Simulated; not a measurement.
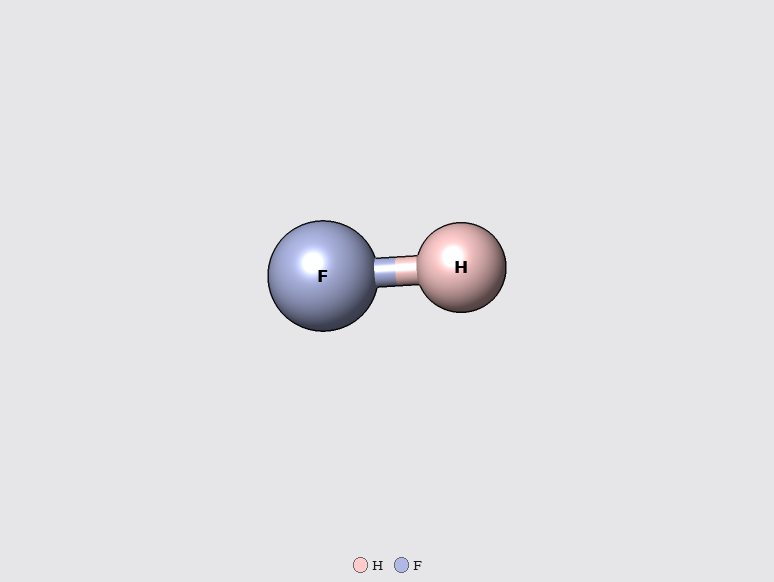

The picture comes from a calculation with the program.

The picture shows a molecular structure as a ball-and-stick model.

Give the formula.

Answer. HF, 2 atoms: 1 hydrogen and 1 fluorine.

What is the point group of this geometry?

Answer. C∞v.

Count the bonded pairs by element.

Answer. 1 F–H. Sticks follow a distance rule.

Timing: the PBE0-D4/def2-TZVP relaxation behind this (2 atoms in its input) took 2.5 s of wall time on 4 threads (processor not recorded). The program was a development build.
